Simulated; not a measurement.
Molecular dynamics, with input and output: CH4O (part 1 of 2)

System: CH4O (disordered cell, 36 atoms in the cell).
Method: DFT r2SCAN-D3(BJ), scalar-relativistic, plane waves, PAW, no spin polarisation.

It belongs to a series of runs on one base structure; here: dynamics from the start.

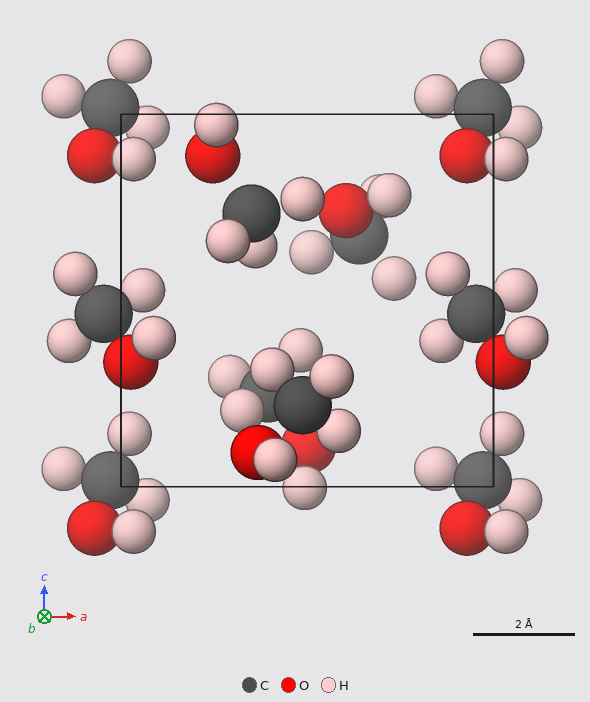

**Figure 1.** The input geometry (spheres-only view of the cell of the calculation, along the b axis).

Input file:
```yaml
crystal:
  lattice:
    - [7.380323, 0.0, 0.0]
    - [0.0, 7.380323, 0.0]
    - [0.0, 0.0, 7.380323]
  atoms:
    - { symbol: C, position: [0.63965008, 0.83371439, 0.67500718] }
    - { symbol: O, position: [0.6041126, 0.65679965, 0.74139309] }
    - { symbol: H, position: [0.51155958, 0.89151187, 0.6298792] }
    - { symbol: H, position: [0.72007732, 0.60654652, 0.78274835] }
    - { symbol: H, position: [0.69656552, 0.92220442, 0.77977308] }
    - { symbol: H, position: [0.73288677, 0.83139534, 0.55930058] }
    - { symbol: C, position: [0.95347108, 0.43681413, 0.4643596] }
    - { symbol: O, position: [1.02629064, 0.31346359, 0.33474567] }
    - { symbol: H, position: [0.86056766, 0.52561436, 0.39173542] }
    - { symbol: H, position: [1.0881419, 0.21906387, 0.39927055] }
    - { symbol: H, position: [0.87750985, 0.36796943, 0.57151409] }
    - { symbol: H, position: [1.05896947, 0.51985475, 0.52750636] }
    - { symbol: C, position: [0.97107014, 0.69725874, 0.01737624] }
    - { symbol: O, position: [0.92896817, 0.55964403, -0.11107717] }
    - { symbol: H, position: [0.84609495, 0.76921653, 0.04825] }
    - { symbol: H, position: [1.03409541, 0.47914614, -0.12016444] }
    - { symbol: H, position: [1.02295576, 0.63812615, 0.1424406] }
    - { symbol: H, position: [1.07102194, 0.79327485, -0.03585815] }
    - { symbol: C, position: [0.48799167, 0.14935365, 0.21915698] }
    - { symbol: O, position: [0.36799303, 0.06442749, 0.09204984] }
    - { symbol: H, position: [0.40596782, 0.23058644, 0.31432248] }
    - { symbol: H, position: [0.41390812, -0.05751682, 0.07268168] }
    - { symbol: H, position: [0.56528075, 0.04800325, 0.29621303] }
    - { symbol: H, position: [0.58454754, 0.23923561, 0.1504395] }
    - { symbol: C, position: [0.35044663, 0.3072603, 0.7336228] }
    - { symbol: O, position: [0.24638434, 0.35600137, 0.88867176] }
    - { symbol: H, position: [0.36072507, 0.42538542, 0.64620004] }
    - { symbol: H, position: [0.25605681, 0.25233137, 0.97118897] }
    - { symbol: H, position: [0.48760153, 0.26675704, 0.7724611] }
    - { symbol: H, position: [0.28731198, 0.19466252, 0.6600301] }
    - { symbol: C, position: [0.39503029, 0.64885115, 0.25090858] }
    - { symbol: O, position: [0.50368258, 0.72765612, 0.10971962] }
    - { symbol: H, position: [0.48200592, 0.61632763, 0.36630926] }
    - { symbol: H, position: [0.49335451, 0.65729637, -0.00286574] }
    - { symbol: H, position: [0.29292506, 0.74774485, 0.29469631] }
    - { symbol: H, position: [0.32589681, 0.5262696, 0.20478075] }
basis:
  ecutwfc: 500.0
kpoints:
  mp_grid: { grid: [1, 1, 1] }
hamiltonian:
  xc: r2scan
  dispersion: d3bj
scf:
  occupations: { method: fermi_dirac, width: 0.05 }
  lower_state_search: "off"
md:
  timestep: 0.5
  n_steps: 20
  ensemble: nvt_langevin
  temperature: 1500.0
  initial_velocities: maxwell_boltzmann
  seed: 458329
  friction: 0.02
```

Command:
```bash
dft run input.yaml --threads 1 --pin off --max-ram 3072MiB --backend cpu --events-out ev --progress --plain --runs-dir out
```

The program's output:
```
Warning: md: disabling space-group detection — thermal motion breaks the input geometry's symmetry, so no spatial operation reduces the k-mesh or symmetrises the density; time reversal is kept, so that k and −k are solved as one point where they differ and the mesh holds both, and exact exchange and, on two spinor components, a DFT+U term hold to it where the run has them: on two components no moment then forms, and a state that bears one, which a typed moment (crystal.atoms[].spin; refused beside efield: under a hybrid functional) reaches, can lie lower, under hf by electronvolts; crystal.symmetry.detect: false (a key that needs symmetry detection or time reversal refuses this as the deck is read) with time_reversal: false beside it drops time reversal too
Warning: the engine holds no damping parameters fitted to this dispersion correction and functional, so the run takes those fitted to r2scan beside the three-body term, which d3bj leaves out (hamiltonian.dispersion, under Limitations)
Engine: dft, aarch64-unknown-linux-gnu
Pseudopotentials: kind: paw
Pseudopotential: C, paw, valence charge 4, recommended cutoff 500 eV (meta_gga), C.paw
Pseudopotential: O, paw, valence charge 6, recommended cutoff 500 eV (meta_gga), O.paw
Pseudopotential: H, paw, valence charge 1, recommended cutoff 500 eV (meta_gga), H.paw
Functional definition: r2SCAN
  parameter k0 = 0.174
  parameter k1 = 0.065
  parameter a1 = 4.9479
  exchange = r2scan_x(k0 = k0, k1 = k1, a1 = a1)
  correlation = r2scan_c
Crystal: 36 atoms, lattice volume = 402.000 Å³
Basis set: ecut = 500 eV, 10251 PW (Γ), exchange–correlation on 216×216×216 points (64 copies of the dense FFT grid, shifted against one another)
Bands: 78, of which v1, the nominal top of the filled ones, is band 42 counted from 1 (41 counted from 0)
Symmetry: 1 space group operations
k-points: 1
Non-local potential: C, projectors of the file, l = 0: 2, l = 1: 2, l = 2: 1
Non-local potential: O, projectors of the file, l = 0: 2, l = 1: 2, l = 2: 1
Non-local potential: H, projectors of the file, l = 0: 2, l = 1: 1
PAW form: soft (Blöchl's): semilocal exchange-correlation on the pseudo side does not see the compensation charge
PAW frozen core: C, regenerated for the run's functional (the file was generated under x = pbe(κ = 0.804, μ = 0.2195149727645171), c = pbe(β = 0.06672455060314922))
PAW frozen core: O, regenerated for the run's functional (the file was generated under x = pbe(κ = 0.804, μ = 0.2195149727645171), c = pbe(β = 0.06672455060314922))
PAW one-centre angular grid: C, 302 points (default); XC on 239 of its mesh's 2573 points in the sphere
PAW one-centre angular grid: O, 302 points (default); XC on 160 Gauss nodes
PAW one-centre angular grid: H, 302 points (default); XC on 160 Gauss nodes
Initial density: superposition of atomic densities (neutral atoms: chi_scale 0, normalization atom), corrected by the library's trained network
Initial wavefunctions: pseudopotential atomic-orbital guess
Functional: x = r2scan, c = r2scan; τ floored in thin density (d = 2e-4 eV/Å³)
SCF iter   1: F=-5305.597569 eV  HF=-5306.309563 eV  |F-HF|=7.12e-1  |Δ(HF+E_count)|=         —  Δρ=6.29e-3  dr2=1.62e-1  dr2_τ=2.05e0  ethr=1.77e-3  ⟨swp⟩=6.0  Hψ=371  notcnv=0  defer=10
preconditioner: auto → Resta (q_TF=auto, 2.102 Å⁻¹)  ε∞=2.1  [insulator: Δε(μ)=5.489 eV  Ē_g=15.073 eV  σ=0.050 eV  W_gap=1.00  n_scr=80 (ndim 8)  ℏωp=15.7 eV  f_vac=0.293  D(μ)=0.00/eV (n_scr^D=0)  ε∞_Penn≈2.1]
SCF iter   2: F=-5305.668293 eV  HF=-5305.663537 eV  |F-HF|=4.76e-3  |Δ(HF+E_count)|=   6.46e-1  Δρ=3.29e-3  dr2=2.96e-2  dr2_τ=3.40e-3  ethr=1.92e-4  ⟨swp⟩=3.0  Hψ=146  notcnv=0  defer=31
SCF iter   3: F=-5305.671547 eV  HF=-5305.667622 eV  |F-HF|=3.92e-3  |Δ(HF+E_count)|=   4.09e-3  Δρ=9.34e-4  dr2=5.34e-3  dr2_τ=4.14e-4  ethr=3.52e-5  ⟨swp⟩=3.0  Hψ=97  notcnv=0  defer=1
automatic band count: iteration 3 solves 48 bands in place of 78: the levels show a gap, and the empty bands left out lie too high to hold charge; the band table lists the bands solved (type scf.n_extra_bands for more)
SCF iter   4: F=-5305.672776 eV  HF=-5305.671556 eV  |F-HF|=1.22e-3  |Δ(HF+E_count)|=   3.93e-3  Δρ=3.02e-4  dr2=5.44e-4  dr2_τ=6.30e-5  ethr=6.36e-6  ⟨swp⟩=2.0  Hψ=91  notcnv=0  defer=1
SCF iter   5: F=-5305.672900 eV  HF=-5305.672623 eV  |F-HF|=2.77e-4  |Δ(HF+E_count)|=   1.07e-3  Δρ=1.20e-4  dr2=8.69e-5  dr2_τ=4.56e-6  ethr=6.47e-7  ⟨swp⟩=2.0  Hψ=95  notcnv=0  defer=1
SCF iter   6: F=-5305.672915 eV  HF=-5305.672919 eV  |F-HF|=3.41e-6  |Δ(HF+E_count)|=   2.96e-4  Δρ=1.03e-4  dr2=3.19e-5  dr2_τ=4.39e-6  ethr=1.03e-7  ⟨swp⟩=3.0  Hψ=96  notcnv=0  defer=1
SCF iter   7: F=-5305.673336 eV  HF=-5305.673332 eV  |F-HF|=4.73e-6  |Δ(HF+E_count)|=   4.13e-4  Δρ=1.75e-5  dr2=1.16e-6  dr2_τ=8.11e-8  ethr=3.80e-8  ⟨swp⟩=2.0  Hψ=89  notcnv=0  defer=1
SCF iter   8: F=-5305.673337 eV  HF=-5305.673337 eV  |F-HF|=2.04e-7  |Δ(HF+E_count)|=   5.05e-6  Δρ=3.89e-6  dr2=7.75e-8  dr2_τ=7.55e-9  ethr=1.38e-9  ⟨swp⟩=2.0  Hψ=88  notcnv=0  defer=1
SCF iter   9: F=-5305.673337 eV  HF=-5305.673337 eV  |F-HF|=8.17e-9  |Δ(HF+E_count)|=   2.20e-7  Δρ=2.10e-6  dr2=1.64e-8  dr2_τ=1.91e-9  ethr=4.29e-11  ⟨swp⟩=5.0  Hψ=204  notcnv=0
SCF 1 converged in 9 iterations: F = -5305.673337 eV  dr2 = 1.64e-8
  greatest PAW one-centre occupation: 0.871 electrons in one spin orbital (limit 2), on the O atom at site 7 (counted from 0), in its partial waves of l = 0
md step     0: t =     0.00 fs  T =  1458.3 K  F+E_penalty+E_count = -5305.67333678 eV  E_kin = 6.786150 eV  (9 SCF iters)
Initial density: handed on by an earlier stage of this run
Initial wavefunctions: those handed on with the density
iter 1 solved again at ethr=1.15e-4 eV; its pass at ethr=3.10e-3 eV (dr2=9.70e-2 eV) is discarded
SCF iter   1: F=-5305.444735 eV  HF=-5305.487710 eV  |F-HF|=4.30e-2  |Δ(HF+E_count)|=         —  Δρ=6.87e-3  dr2=1.04e-1  dr2_τ=3.05e-2  ethr=1.15e-4  ⟨swp⟩=2.0  Hψ=264  notcnv=0
automatic band count: iteration 1 solves 48 bands in place of 78: the levels show a gap, and the empty bands left out lie too high to hold charge; the band table lists the bands solved (type scf.n_extra_bands for more)
preconditioner: auto → Resta (q_TF=auto, 2.102 Å⁻¹)  ε∞=2.8  [insulator: Δε(μ)=5.498 eV  Ē_g=11.810 eV  σ=0.050 eV  W_gap=1.00  n_scr=80 (ndim 8)  ℏωp=15.7 eV  f_vac=0.302  D(μ)=0.00/eV (n_scr^D=0)  ε∞_Penn≈2.8]
SCF iter   2: F=-5305.473293 eV  HF=-5305.473654 eV  |F-HF|=3.61e-4  |Δ(HF+E_count)|=   1.41e-2  Δρ=3.10e-3  dr2=1.52e-2  dr2_τ=2.26e-3  ethr=1.15e-4  ⟨swp⟩=2.0  Hψ=99  notcnv=0
SCF iter   3: F=-5305.474447 eV  HF=-5305.474680 eV  |F-HF|=2.33e-4  |Δ(HF+E_count)|=   1.03e-3  Δρ=1.01e-3  dr2=2.00e-3  dr2_τ=4.00e-4  ethr=1.81e-5  ⟨swp⟩=2.0  Hψ=85  notcnv=0
SCF iter   4: F=-5305.474859 eV  HF=-5305.474851 eV  |F-HF|=7.82e-6  |Δ(HF+E_count)|=   1.71e-4  Δρ=1.86e-4  dr2=1.37e-4  dr2_τ=1.78e-5  ethr=2.38e-6  ⟨swp⟩=2.0  Hψ=92  notcnv=0
SCF iter   5: F=-5305.474900 eV  HF=-5305.474888 eV  |F-HF|=1.20e-5  |Δ(HF+E_count)|=   3.72e-5  Δρ=5.48e-5  dr2=1.82e-5  dr2_τ=7.74e-7  ethr=1.63e-7  ⟨swp⟩=2.0  Hψ=93  notcnv=0
SCF iter   6: F=-5305.475309 eV  HF=-5305.475308 eV  |F-HF|=5.38e-7  |Δ(HF+E_count)|=   4.20e-4  Δρ=2.32e-5  dr2=2.07e-6  dr2_τ=2.20e-7  ethr=2.17e-8  ⟨swp⟩=2.0  Hψ=89  notcnv=0
SCF iter   7: F=-5305.475309 eV  HF=-5305.475310 eV  |F-HF|=1.18e-7  |Δ(HF+E_count)|=   1.10e-6  Δρ=1.36e-5  dr2=5.93e-7  dr2_τ=8.01e-8  ethr=2.46e-9  ⟨swp⟩=2.0  Hψ=90  notcnv=0
SCF iter   8: F=-5305.475310 eV  HF=-5305.475310 eV  |F-HF|=5.99e-8  |Δ(HF+E_count)|=   1.06e-7  Δρ=1.83e-6  dr2=2.23e-8  dr2_τ=1.37e-9  ethr=4.29e-11  ⟨swp⟩=4.0  Hψ=252  notcnv=0
SCF 2 converged in 8 iterations: F = -5305.475310 eV  dr2 = 2.23e-8
  greatest PAW one-centre occupation: 0.872 electrons in one spin orbital (limit 2), on the O atom at site 7 (counted from 0), in its partial waves of l = 0
[...]
md step     1: t =     0.50 fs  T =  1383.6 K  F+E_penalty+E_count = -5305.47530972 eV  E_kin = 6.438443 eV  (8 SCF iters, 3 dispersion substeps)
[... from here on the SCF iterations and repeated set-up lines of each step are left out, up to the last step ...]
md step     2: t =     1.00 fs  T =  1231.2 K  F+E_penalty+E_count = -5304.98675340 eV  E_kin = 5.729171 eV  (8 SCF iters, 3 dispersion substeps)
md step     3: t =     1.50 fs  T =  1112.1 K  F+E_penalty+E_count = -5304.39759539 eV  E_kin = 5.174892 eV  (8 SCF iters, 3 dispersion substeps)
md step     4: t =     2.00 fs  T =   972.2 K  F+E_penalty+E_count = -5303.87475512 eV  E_kin = 4.523979 eV  (8 SCF iters, 3 dispersion substeps)
md step     5: t =     2.50 fs  T =   948.7 K  F+E_penalty+E_count = -5303.54436318 eV  E_kin = 4.414848 eV  (6 SCF iters, 3 dispersion substeps)
md step     6: t =     3.00 fs  T =   929.7 K  F+E_penalty+E_count = -5303.41948007 eV  E_kin = 4.326015 eV  (6 SCF iters, 3 dispersion substeps)
md step     7: t =     3.50 fs  T =   976.6 K  F+E_penalty+E_count = -5303.41960637 eV  E_kin = 4.544343 eV  (6 SCF iters, 3 dispersion substeps)
md step     8: t =     4.00 fs  T =  1005.8 K  F+E_penalty+E_count = -5303.44036387 eV  E_kin = 4.680189 eV  (6 SCF iters, 3 dispersion substeps)
md step     9: t =     4.50 fs  T =   980.6 K  F+E_penalty+E_count = -5303.42643149 eV  E_kin = 4.563034 eV  (6 SCF iters, 3 dispersion substeps)
md step    10: t =     5.00 fs  T =   998.2 K  F+E_penalty+E_count = -5303.37573552 eV  E_kin = 4.644767 eV  (8 SCF iters, 3 dispersion substeps)
md step    11: t =     5.50 fs  T =  1002.0 K  F+E_penalty+E_count = -5303.27335036 eV  E_kin = 4.662564 eV  (7 SCF iters, 3 dispersion substeps)
md step    12: t =     6.00 fs  T =   978.6 K  F+E_penalty+E_count = -5303.12260936 eV  E_kin = 4.553547 eV  (7 SCF iters, 3 dispersion substeps)
md step    13: t =     6.50 fs  T =   941.1 K  F+E_penalty+E_count = -5302.92672751 eV  E_kin = 4.379095 eV  (7 SCF iters, 3 dispersion substeps)
md step    14: t =     7.00 fs  T =   869.9 K  F+E_penalty+E_count = -5302.75353619 eV  E_kin = 4.047871 eV  (6 SCF iters, 3 dispersion substeps)
md step    15: t =     7.50 fs  T =   878.8 K  F+E_penalty+E_count = -5302.68707338 eV  E_kin = 4.089562 eV  (7 SCF iters, 3 dispersion substeps)
md step    16: t =     8.00 fs  T =   867.8 K  F+E_penalty+E_count = -5302.75685535 eV  E_kin = 4.038333 eV  (6 SCF iters, 3 dispersion substeps)
md step    17: t =     8.50 fs  T =   919.9 K  F+E_penalty+E_count = -5302.93170317 eV  E_kin = 4.280782 eV  (6 SCF iters, 3 dispersion substeps)
md step    18: t =     9.00 fs  T =   935.4 K  F+E_penalty+E_count = -5303.15227638 eV  E_kin = 4.352604 eV  (7 SCF iters, 3 dispersion substeps)
md step    19: t =     9.50 fs  T =   962.6 K  F+E_penalty+E_count = -5303.35433187 eV  E_kin = 4.479481 eV  (6 SCF iters, 3 dispersion substeps)
automatic band count: iteration 1 solves 48 bands in place of 78: the levels show a gap, and the empty bands left out lie too high to hold charge; the band table lists the bands solved (type scf.n_extra_bands for more)
preconditioner: auto → Resta (q_TF=auto, 2.102 Å⁻¹)  ε∞=2.8  [insulator: Δε(μ)=5.338 eV  Ē_g=11.875 eV  σ=0.050 eV  W_gap=1.00  n_scr=80 (ndim 8)  ℏωp=15.7 eV  f_vac=0.311  D(μ)=0.00/eV (n_scr^D=0)  ε∞_Penn≈2.8]
  greatest PAW one-centre occupation: 0.875 electrons in one spin orbital (limit 2), on the O atom at site 19 (counted from 0), in its partial waves of l = 0
md step    20: t =    10.00 fs  T =  1018.8 K  F+E_penalty+E_count = -5303.51723100 eV  E_kin = 4.740726 eV  (8 SCF iters, 3 dispersion substeps)
```

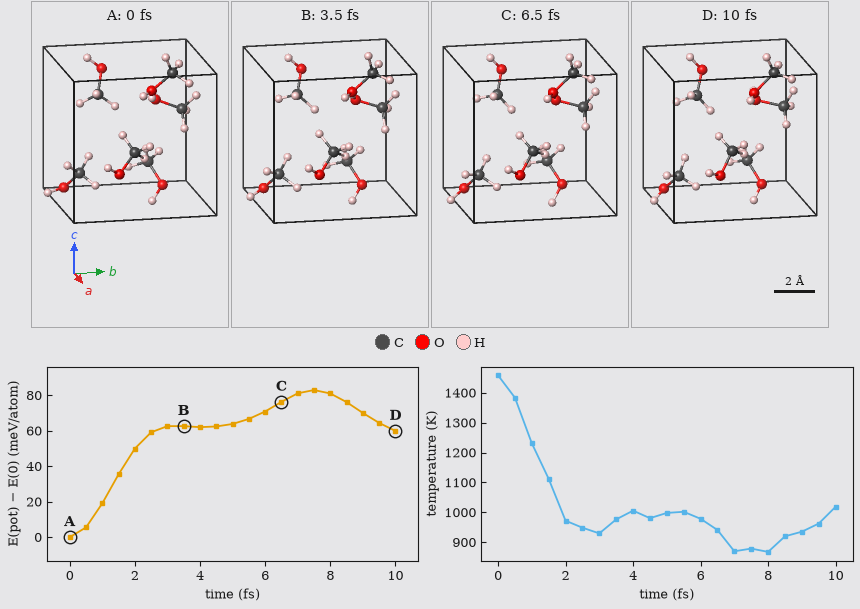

**Figure 2.** Frames of the molecular dynamics (ball-and-stick, simulation cell, seen slightly off an axis) above the curves, on which the letters mark them. The trajectory kept here has 21 frames over 10 fs. The temperature starts at 1458 K, ranges from 868 to 1458 K and averages 943 K over the second half. The potential energy ends 59.9 meV/atom above its first value. With the common drift removed, the root-mean-square displacement is 0.28 Å, and H22 has moved furthest (0.53 Å).

```
preconditioner: auto → Resta (q_TF=auto, 2.102 Å⁻¹)  ε∞=2.1  [insulator: Δε(μ)=5.335 eV  Ē_g=15.223 eV  σ=0.050 eV  W_gap=1.00  n_scr=80 (ndim 8)  ℏωp=15.7 eV  f_vac=0.310  D(μ)=0.00/eV (n_scr^D=0)  ε∞_Penn≈2.1]
Free energy (F): -5303.517231 eV
Harris-Foulkes:  -5303.517231 eV  (|F-HF|=2.77e-8)
Internal energy: -5303.517231 eV  (E = F + TS)
E sigma→0 (E₀):  -5303.517231 eV
[...]
Fermi energy:    0.072269 eV
--- Per-component energies (eV) ---
  E_band       = -832.591936
  E_kinetic    = 1949.723858
  E_local      = -6793.749528  (includes V_loc(G=0)·N_el)
  E_nonlocal   = 490.524340
  E_hartree    = 2529.134849
  E_xc         = -938.499198
  E_vxc        = -1337.041930  (∫ρ·V_xc dr)
  E_paw        = -1583.367285  (= ΣΔE_a)
  E_vpaw       = -285.933225  (= ΣTr[D̂ρ^β])
  E_aug_tail   = -0.005742  (compensation charges beyond the density's cutoff)
  E_vtau       = 85.621867  (kinetic-family band-sum trace: ∫τ·v_τ [+ j·A + Jᵃ·Aᵃ] dr)
  E_ewald      = -956.339766
  E_disp       = -0.598471  (pairwise vdW)
  E_core_change = -0.340288  (= ΣΔE_core)
  E_smearing   = -0.000000  (= −TS)
  E_closure    = -0.000000  (closes the sum)
  Σ components = -5303.517231   (vs F -5303.517231, Δ=0.00e0)
```

The r2SCAN-D3(BJ) dynamics run behind this (36 atoms in its input) took 11 min (wall time) on one thread of Arm Neoverse V1, with a peak memory of 1 GiB. The host was shared, and the program was a development build.
